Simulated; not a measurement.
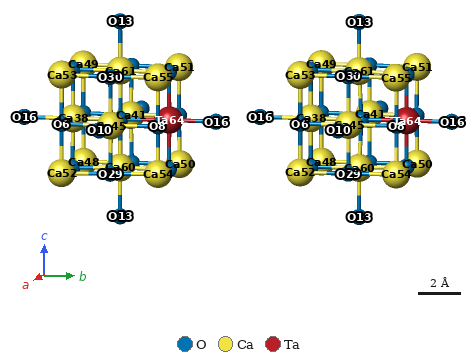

Two geometries of a defect cell of composition O32Ca31Ta, drawn at one scale. One is the start of a relaxation, the other its converged end. A ball-and-stick model of the atoms within 5.0 Å of the atom that moves most (axes of the cell of the calculation (origin shifted)), seen slightly off an axis.

Level of theory: DFT, PBEsol, PAW, plane waves. Set-up: plane-wave cutoff 420 eV; k-point mesh 1 × 1 × 1; mesh shifted by (0.25, 0.25, 0.25); collinear spin; atoms relaxed in a fixed cell; force threshold 0.03 eV/Å; at most 80 steps.

Which one is relaxed?

The right one is the relaxed one. After 3 geometry steps the energy has fallen by 0.681 eV per cell of the calculation. Largest force component: 0.94 eV/Å at the start, 0.011 eV/Å at the end. The atom that moves furthest is an O atom (0.16 Å along +b). By element the largest moves are O 0.16 Å, Ca 0.06 Å, Ta 0.06 Å. The lattice vectors keep their values. Some distances before and after: O–Ta 2.430 → 2.247 Å, Ca–O 2.346 → 2.521 Å, O–Ta 2.347 → 2.246 Å, Ca–O 2.431 → 2.522 Å. Among the angles between lasting bonds that change: O–Ca–O 91.7° → 84.3°, O–Ca–O 90.7° → 84.2°, O–Ca–O 89.6° → 84.2°. Cost: 5.6 s on 1 × NVIDIA GB200 with 8 threads of Arm Neoverse-V2, peak memory 1.9 GiB.
